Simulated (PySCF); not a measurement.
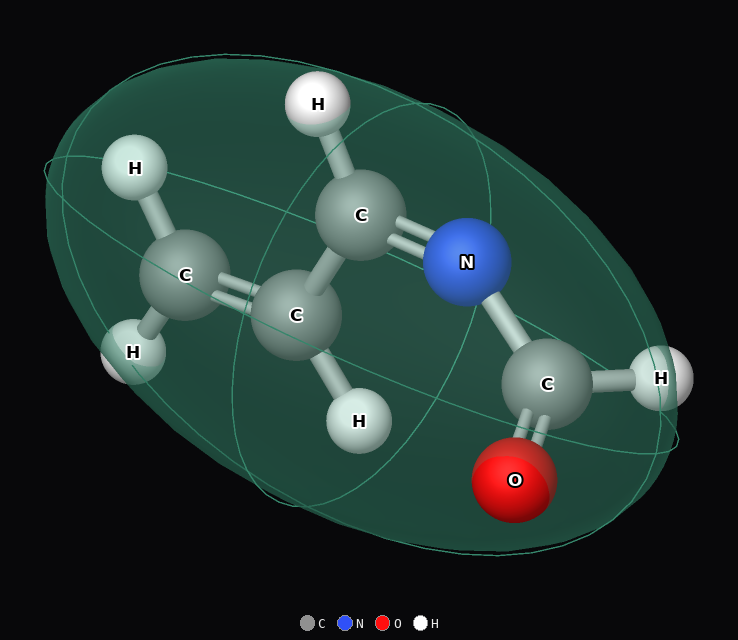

The ellipsoid shows the static dipole polarisability: its half-axes are proportional to the principal values. Geometry: a frame of a GFN2-xTB molecular-dynamics simulation, not a minimum. Computed with PBE0/def2-SVPD (PySCF 2.14.0).

Question. Give the principal values, the mean and the anisotropy.

Answer. Principal values 44.1, 52.7, 99.3 bohr³; mean 65.3 bohr³ (9.68 Å³); anisotropy 51.4 bohr³, so the longest axis is 2.25 times the shortest.

Timing: the TDDFT PBE0/def2-SVPD run behind this (11 atoms in its input) took 24 s (wall time) on one thread of Arm Neoverse N1, with a peak memory of 0.71 GiB. The host was shared with other jobs, which can slow a run.
